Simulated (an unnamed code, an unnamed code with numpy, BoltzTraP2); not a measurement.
# Sr2TeO (invented, alpha-NaFeO2 type): |S| of holes against n = N_ionised, fitted and tested on a withheld row

System: Sr2TeO (invented, alpha-NaFeO2 type), 1 O, 1 Te and 2 Sr in the cell, space group R-3m. Cell as run: a = 7.377, b = 7.377, c = 7.377 Å, angles 32.1, 32.1, 32.1°, 4 atoms. From the study “What limits the mobility in Sr2TeO (invented, alpha-NaFeO2 type)”.

Method: DFT PBEsol, scalar-relativistic, plane waves, PAW (unnamed code). Settings shared by all rows: cutoff 420 eV. The relaxation-time mobilities include in-scattering, computed again from the inputs after a first pass without it. The continuum model cannot tell whether a carrier traps itself on a few atoms, as holes do in many halides and oxides. Two models stand side by side: the polaron model dresses the carrier and counts polar modes alone, while the relaxation-time model keeps the bare mass and adds acoustic and impurity scattering, so their mobilities need not agree. Hellwarth's formula also reads low where kT is well under the phonon energy, by about 3kT/2ħω. These are closed-form models on parabolic, isotropic bands, good for trends.

Parabolic valleys; elastic rates added, polar scattering with in-scattering (Rode's ladder).

The table, with one value held back:

| n = N_ionised (cm⁻³) | \|S\| of holes (μV/K) |
| --- | --- |
| 1.000e15 | 1087 |
| 1.000e16 | 889 |
| 1.000e17 | ? |
| 1.000e18 | 495 |
| 1.000e19 | 306 |
| 1.000e20 | 144 |

Q: What |S| of holes should the row at n = N_ionised = 1.000e17 cm⁻³ hold? Fit a suitable law to the other rows.

**Law.** For a non-degenerate semiconductor the Seebeck coefficient moves by (k/e) ln 10 = 198 μV/K for each decade of carriers, a straight line in log10 n. Only rows with |S| over 200 μV/K (a picked bound, near the onset of degeneracy) and past any maximum of |S| are used. In symbols, S = c0 + c1 log10 n, with |S| of holes in μV/K.

**Fit.** Least squares on 4 rows: the means are 17 for log10 n and 694.25 for the value; the sums about the means are Sxx = 10 and Sxy = -1956. So c1 = Sxy/Sxx = -195.6 and c0 = 694.25 − c1 × 17 = 4019.45.

| n = N_ionised (cm⁻³) | log10 n | computed | fit | computed − fit |
| --- | --- | --- | --- | --- |
| 1.000e15 | 15 | 1087 | 1085.4 | 1.6 |
| 1.000e16 | 16 | 889 | 889.8 | -0.8 |
| 1.000e18 | 18 | 495 | 498.7 | -3.7 |
| 1.000e19 | 19 | 306 | 303.0 | 3.0 |

The slope is -196 μV/K a decade, 99 % of the non-degenerate 198.

**Prediction.** At n = N_ionised = 1.000e17 cm⁻³, log10 n = 17, so the law predicts 694.2 μV/K. The computed value is 691 μV/K, 3.2 below the prediction (0.5 % of it). The row lies between fitted rows, so this is an interpolation. The miss is 1.3 times the rms residual of the fit, 2.5.

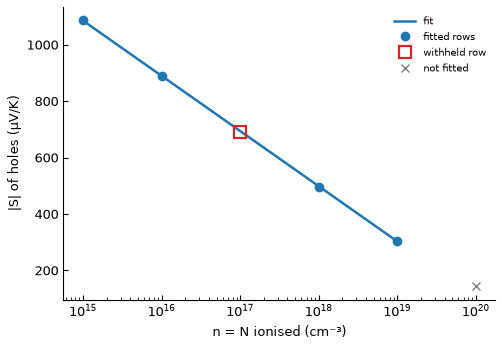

The rows, the fitted law and the withheld row.

Measured cost of this study's runs, whether or not they are used above (PBEsol, Sr2TeO, 4 atoms), all on 2 threads of Intel Xeon Platinum 8488C (Sapphire Rapids), shared host:

| program | run | k-mesh | cutoff | dense mesh | runs | wall time |
| --- | --- | --- | --- | --- | --- | --- |
| unnamed code | SCF | 6×6×6 | 420 eV | – | 1 | 3 s |
| unnamed code | cell relaxation | 6×6×6 | 420 eV | – | 1 | 12 s |
| unnamed code | cell relaxation | 9×9×9 | 420 eV | – | 2 | 22 to 26 s each |
| unnamed code | SCF, dense-mesh levels and bands, from a saved state | 9×9×9 | 420 eV | 18×18×18 | 1 | 26 s |
| unnamed code | SCF and states at listed k-points, from a saved state | 9×9×9 | 420 eV | – | 1 | 10 s |
| BoltzTraP2 | BoltzTraP2 interpolation and integration | – | – | 18×18×18 | 1 | 16 s |
| unnamed code | relaxation of atoms and states at listed k-points | 6×6×6 | 420 eV | – | 6 | 5.6 to 15 s each |
| unnamed code | DFPT phonons | 9×9×9 | 420 eV | – | 1 | 6.3 min |

[Hosts, paths, dates, database ids (printed as entryN), source tags and the programs' standing remarks are cut or masked in the printed files.]
